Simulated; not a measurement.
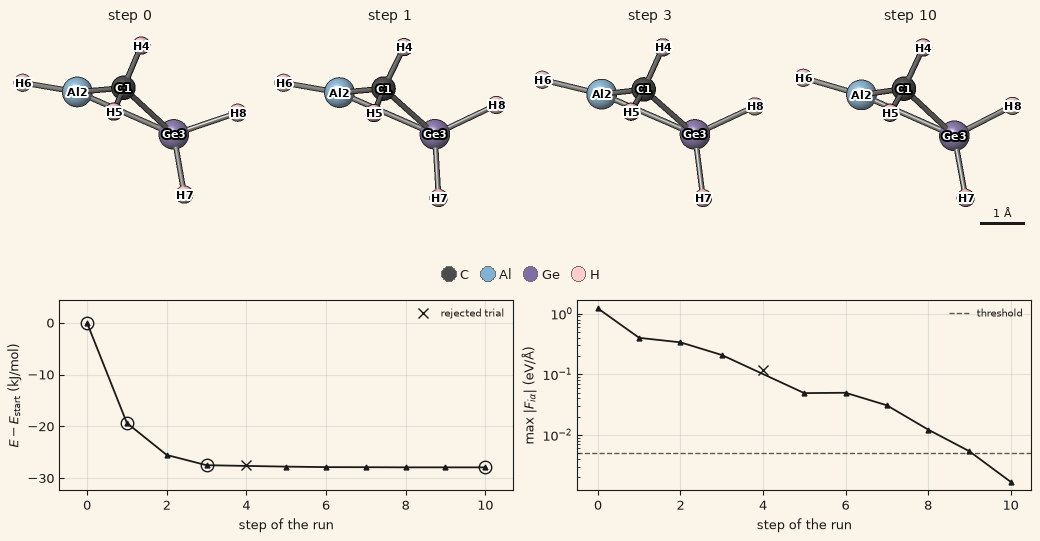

Frames of a relaxation of CH$_{5}$AlGe, marked on the history of the run. Style: ball-and-stick. Shown from a free direction.

Method: RKS PBE0-D4/def2-TZVP. Settings: force threshold 0.005 eV/Å; at most 200 steps.

Question: What happens along the run?

Answer: The energy falls by 27.9 kJ/mol in 9 accepted moves (10 points after the start). Largest force component: 1.2 eV/Å at the start, 0.0017 eV/Å at the end. The line search rejected the trial step at point 4 of the run, counted from 0. The largest move after the best rigid fit is that of H8, 0.27 Å. Largest moves by element: H 0.27 Å, Ge 0.25 Å, Al 0.15 Å, C 0.04 Å. Near-neighbour distances that change, for instance: C1–Ge3 2.233 → 2.047 Å, Al2–Ge3 2.428 → 2.367 Å, Ge3–H8 1.559 → 1.539 Å, Ge3–H7 1.554 → 1.538 Å. Bond angles that change, for instance: Ge3–Al2–H6 142.6° → 159.7°, H7–Ge3–H8 96.1° → 109.6°, C1–Al2–H6 157.0° → 144.5°. The run took 52 s on 2 threads of Intel Xeon Platinum 8259CL @ 2.50GHz, on a shared host. From step 0 to 1: H8 moves most (0.19 Å), energy −19.3 kJ/mol. From step 1 to 3: H6 moves most (0.11 Å), energy −8.15 kJ/mol. From step 3 to 10: H8 moves most (0.11 Å), energy −0.42 kJ/mol.
